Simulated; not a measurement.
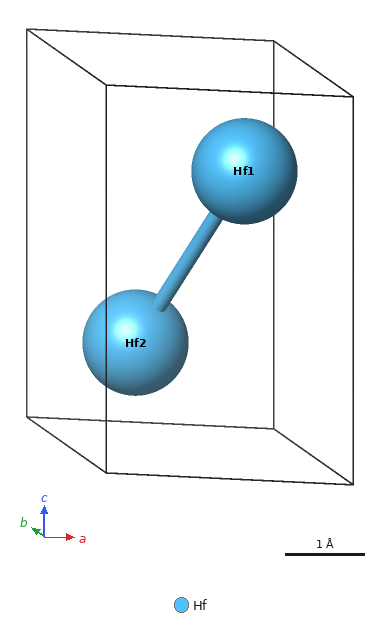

Figure 1. The structure as given in the input (ball-and-stick view of the cell of the calculation, set on other vectors, seen slightly off an axis; atoms are numbered from 1 in the order of the input). Near neighbours in the crystal (not all of them lie inside the picture): Hf has 12 Hf at 3.14 to 3.20 Å.

Single-point calculation, with input and output: Hf

The run: single-point calculation of Hf (2 atoms in the cell). Method and program: DFT, r2SCAN, plane waves, PAW, no spin polarisation.

Figures and captions count atoms from 1; the log counts them from 0 in places.

Input file:
```yaml
crystal:
  lattice:
    - [3.2047644779, 0.0, 0.0]
    - [-1.602382239, 5.7778219906, 0.0]
    - [1.602382239, 1.3331816958, 2.4342376805]
  atoms:
    - { symbol: Hf, position: [0.5833333333, 0.25, 0.0833333333] }
    - { symbol: Hf, position: [0.4166666667, 0.75, 0.9166666667] }
kpoints:
  mp_grid: { grid: [11, 6, 14] }
hamiltonian:
  xc: r2scan
scf:
  occupations: { method: gaussian, width: 0.1 }
output:
  forces: true
  eigenvalues: true
  stress: true
```

Launch command:
```bash
dft run input.yaml --threads 2 --pin off --max-ram 5632MiB --backend cpu --events-out ev --progress --plain --runs-dir out
```

What the program printed:
```
Warning: crystal.symmetry: narrowed to the stabiliser of the k-point mesh — unitary ops 24 → 2; excluded 22 operations that carry a point of the 11×6×14 mesh (shift [0, 0, 0]) off the mesh (the run samples exactly the mesh kpoints.mp_grid names, as under crystal.symmetry.detect: false, and its converged state has the mesh's symmetry, not the crystal's; ε∞, the Born charges and the force constants of a linear response (`dielectric:` by the response, `phonons.method: dfpt`) are averaged over those of the crystal's operations that the state keeps within a tolerance, where `mesh_tensors`, `unaveraged_element` or `gamma_mean_max_change_ev_ang2` stands beside them; a row that `dielectric.field_direction` solves alone is averaged likewise, with nothing beside; a Γ-centred mesh of equal divisions is mapped onto itself by every operation and keeps the whole group, as does a half-shifted one under kpoints.further_shifts: images)
Engine: dft, aarch64-unknown-linux-gnu
Pseudopotentials: kind: paw
Pseudopotential: Hf, paw, valence charge 26, recommended cutoff 500 eV (meta_gga), Hf.paw
Functional definition: r2SCAN
  parameter k0 = 0.174
  parameter k1 = 0.065
  parameter a1 = 4.9479
  exchange = r2scan_x(k0 = k0, k1 = k1, a1 = a1)
  correlation = r2scan_c
Crystal: 2 atoms, lattice volume = 45.074 Å³
Basis set: ecut = 500 eV, 1117 PW (Γ), exchange–correlation on 96×180×96 points (64 copies of the dense FFT grid, shifted against one another)
Bands: 32, of which v1, the nominal top of the filled ones, is band 26 counted from 1 (25 counted from 0)
Symmetry: 2 space group operations
k-points: 464 of 924
Non-local potential: Hf, projectors of the file, l = 0: 3, l = 1: 2, l = 2: 2, l = 3: 3
PAW form: soft (Blöchl's): semilocal exchange-correlation on the pseudo side does not see the compensation charge
PAW frozen core: Hf, regenerated for the run's functional (the file was generated under x = pbe(κ = 0.804, μ = 0.2195149727645171), c = pbe(β = 0.06672455060314922))
PAW one-centre angular grid: Hf, 974 points (default); XC on 160 Gauss nodes
Initial density: superposition of atomic densities (neutral atoms: chi_scale 0, normalization atom), corrected by the library's trained network
Initial wavefunctions: pseudopotential atomic-orbital guess
Functional: x = r2scan, c = r2scan; τ floored in thin density (d = 2e-4 eV/Å³)
SCF iter   1: F=—  HF=-31466.110537 eV  |F-HF|=—  |Δ(HF+E_count)|=         —  Δρ=8.99e-3  dr2=1.94e-2  dr2_τ=3.51e-2  ethr=1.77e-3  ⟨swp⟩=3.5  Hψ=47619  notcnv=0
preconditioner: auto → Kerker (q_TF=auto, 2.794 Å⁻¹)  [metal: Δε(μ)=0.006 eV  Ē_g=18.435 eV  σ=0.100 eV  W_gap=0.03  n_scr=22 (ndim 8)  ℏωp=38.3 eV  f_vac=0.000  D(μ)=1.20/eV (n_scr^D=2)]
SCF iter   2: F=—  HF=-31466.124794 eV  |F-HF|=—  |Δ(HF+E_count)|=   1.43e-2  Δρ=4.25e-3  dr2=5.25e-3  dr2_τ=1.70e-3  ethr=3.74e-5  ⟨swp⟩=2.5  Hψ=36296  notcnv=0  defer=562
SCF iter   3: F=—  HF=-31466.125031 eV  |F-HF|=—  |Δ(HF+E_count)|=   2.36e-4  Δρ=3.41e-3  dr2=3.33e-3  dr2_τ=2.93e-4  ethr=1.01e-5  ⟨swp⟩=2.0  Hψ=21174  notcnv=0  defer=562
SCF iter   4: F=—  HF=-31466.126713 eV  |F-HF|=—  |Δ(HF+E_count)|=   1.68e-3  Δρ=3.70e-4  dr2=5.40e-5  dr2_τ=1.17e-5  ethr=6.40e-6  ⟨swp⟩=2.0  Hψ=25461  notcnv=0  defer=562
SCF iter   5: F=—  HF=-31466.126706 eV  |F-HF|=—  |Δ(HF+E_count)|=   6.55e-6  Δρ=1.23e-4  dr2=7.74e-6  dr2_τ=5.90e-7  ethr=1.04e-7  ⟨swp⟩=2.0  Hψ=22768  notcnv=0  defer=562
SCF iter   6: F=—  HF=-31466.126707 eV  |F-HF|=—  |Δ(HF+E_count)|=   3.67e-7  Δρ=2.87e-5  dr2=3.41e-7  dr2_τ=7.75e-8  ethr=1.49e-8  ⟨swp⟩=2.0  Hψ=26408  notcnv=0  defer=562
SCF iter   7: F=-31466.126707 eV  HF=-31466.126707 eV  |F-HF|=9.67e-9  |Δ(HF+E_count)|=   6.31e-8  Δρ=8.77e-6  dr2=3.61e-8  dr2_τ=1.18e-9  ethr=1.92e-10  ⟨swp⟩=7.1  Hψ=63452  notcnv=0
SCF 1 converged in 7 iterations: F = -31466.126707 eV  dr2 = 3.61e-8
  greatest PAW one-centre occupation: 0.998 electrons in one spin orbital (limit 2), on the Hf atom at site 1 (counted from 0), in its partial waves of l = 3
SCF converged after 7 iterations
Free energy (F): -31466.126707 eV
Harris-Foulkes:  -31466.126707 eV  (|F-HF|=9.67e-9)
Internal energy: -31466.120889 eV  (E = F + TS)
E sigma→0 (E₀):  -31466.123798 eV
Entropy (-TS):   -0.005818 eV (-2.909 meV/atom)
Fermi energy:    19.687044 eV
--- Per-component energies (eV) ---
  E_band       = 31.326730
  E_kinetic    = 848.110805
  E_local      = -10186.736872  (includes V_loc(G=0)·N_el)
  E_nonlocal   = -2497.563663
  E_hartree    = 4791.681671
  E_xc         = -566.472582
  E_vxc        = -586.178692  (∫ρ·V_xc dr)
  E_paw        = -13904.264230  (= ΣΔE_a)
  E_vpaw       = 2841.446890  (= ΣTr[D̂ρ^β])
  E_aug_tail   = -0.000002  (compensation charges beyond the density's cutoff)
  E_vtau       = 28.894220  (kinetic-family band-sum trace: ∫τ·v_τ [+ j·A + Jᵃ·Aᵃ] dr)
  E_ewald      = -9951.519059
  E_core_change = 0.643044  (= ΣΔE_core)
  E_smearing   = -0.005818  (= −TS)
  E_closure    = -0.000000  (closes the sum)
  Σ components = -31466.126707   (vs F -31466.126707, Δ=0.00e0)
--- Forces (eV/Å), atoms counted from 1 ---
  atom   1  Hf     0.00270307     0.00080959    -0.00340769
  atom   2  Hf    -0.00270307    -0.00080959     0.00340769
  max |Σ_I F_I| component: 0.00e0 eV/Å
--- Stress (GPa, compression-positive) ---
       -0.945015       0.042144      -0.026489
        0.042143      -1.099442       0.185748
       -0.026489       0.185748      -0.653375
  P = ⅓ Tr σ = -0.8993 GPa (-8.993 kbar)
--- Band table (eV; the first three rows and the last of 464) ---
  k-point 0: bands = ["-44.0408", "-43.9661", "-12.5304", "-11.7756", "-11.7752", "-11.6483", "-11.6478", "-11.6474", "7.5259", "7.5611", "7.5649", "7.5651", "7.5664", "7.5664", "7.5683", "7.5782", "7.5784", "7.5831", "7.6044", "7.6044", "7.6462", "7.6499", "11.9535", "15.8460", "20.0945", "20.9856", "20.9887", "21.2899", "21.8503", "21.8535", "22.5699", "22.5709"]
  k-point 1: bands = ["-44.0372", "-43.9660", "-12.5070", "-11.8025", "-11.7832", "-11.6882", "-11.6573", "-11.6529", "7.5272", "7.5582", "7.5602", "7.5642", "7.5695", "7.5705", "7.5722", "7.5774", "7.5777", "7.5852", "7.6038", "7.6053", "7.6435", "7.6469", "12.1608", "15.9742", "19.8376", "20.5641", "21.1026", "21.4878", "21.6634", "21.9438", "22.4795", "22.5142"]
  k-point 2: bands = ["-44.0271", "-43.9657", "-12.4440", "-11.8752", "-11.8040", "-11.7979", "-11.6835", "-11.6698", "7.5310", "7.5504", "7.5567", "7.5699", "7.5723", "7.5744", "7.5750", "7.5756", "7.5805", "7.5898", "7.6022", "7.6067", "7.6362", "7.6390", "12.7553", "16.3180", "19.1818", "19.9777", "21.1889", "21.3641", "21.3903", "22.1058", "22.6297", "22.6864"]
  k-point 463: bands = ["-43.9705", "-43.9604", "-12.4357", "-12.3623", "-11.9640", "-11.8794", "-11.8564", "-11.7886", "7.5416", "7.5479", "7.5596", "7.5634", "7.5653", "7.5732", "7.5835", "7.5864", "7.5940", "7.5957", "7.6036", "7.6091", "7.6213", "7.6221", "16.0577", "16.6530", "18.3780", "18.7077", "20.3377", "20.7871", "21.8274", "23.6075", "25.5683", "26.0357"]
```

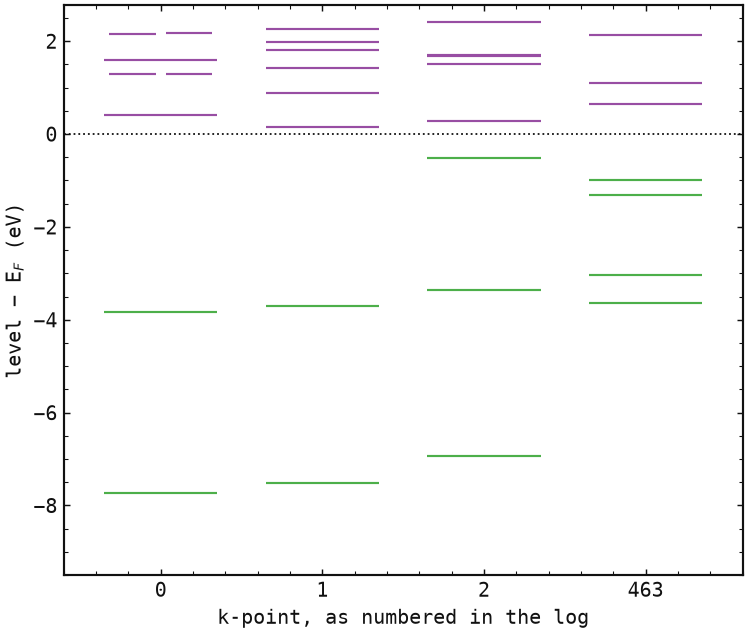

Figure 2. Kohn–Sham levels near the Fermi level (dotted) at the few k-points that the log prints; levels within 0.02 eV of each other stand side by side. The system is metallic on the full mesh.

Summary:

- outcome: converged
- space group (tolerance 0.01 Å): P6₃/mmc (194)
- electrons treated: 52
- free energy: −31466.1267 eV
- Fermi energy: 19.687 eV
- gap on the k-point mesh: none (metallic)
- pressure: −0.90 GPa
- largest force (length of the vector): 0.004 eV/Å
- hardware: 2 threads of Arm Neoverse V1, 24 GiB of memory available, shared host
- wall time: 41 s (CPU time 82 s)
- peak memory: 0.9 GiB

Remarks:

Settings chosen away from the usual ones: hamiltonian.xc set to r2scan (from pbe); basis.ecutwfc removed. The program warns: the k-point mesh lowers the symmetry that the run can use. Spin–orbit coupling is left out, which matters for Hf.
